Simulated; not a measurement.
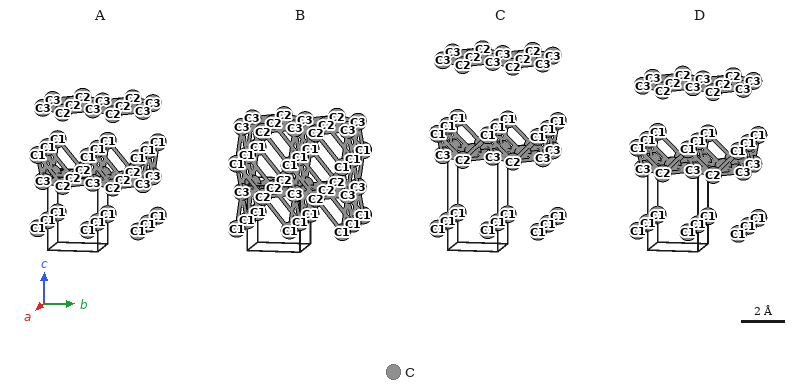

4 geometries from one relaxation of crystalline C (a generated structure, set up in P4mm) (coarse preliminary run), in shuffled order. A ball-and-stick model of the cell of the calculation, repeated 2 × 2 × 2 with one cell outlined, seen slightly off an axis.

Computed with an electronic-structure code, DFT PBE, scalar-relativistic, plane waves, PAW. (plane-wave cutoff 420 eV; k-point mesh 6 × 6 × 6; occupations gaussian; smearing width 0.1 eV; no spin polarisation; cell and atoms relaxed; force threshold 0.04 eV/Å; at most 70 steps)

> Order the frames from highest to lowest energy.

B, A, D, C. They are steps 0, 4, 11, 24, at +1.745 eV per cell of the calculation, +0.959 eV per cell of the calculation, +64.6 meV per cell of the calculation relative to the last. The energy falls by 1.745 eV per cell of the calculation in 19 accepted moves (24 points after the start). The largest force component goes from 0.28 to 0.0054 eV/Å. The pressure goes from −8.07 to 0.13 GPa. The line search rejected the trial step at point 16 of the run. The SCF was repeated 4 times at an unchanged geometry on a basis and grid sized afresh for the cell, which shifted the energy by 0.102 eV per cell of the calculation at most. C1 moves most relative to the cell: 0.68 Å along −c. The volume changes by +30.9 %, with a = b 2.531 → 2.399 Å (−5.2 %), c 3.098 → 4.514 Å (+45.7 %). Some distances before and after: C1–C2 2.010 → 3.513 Å, C1–C2 (another image) 1.990 → 1.705 Å, C2–C3 1.789 → 1.696 Å. The space group stays P4mm (No. 99). Cost: 31 s on 1 thread of Arm Neoverse V2 (shared host), peak memory 0.28 GiB.

Limits of the set-up: the k-point mesh is coarse for a cell with partly filled bands.
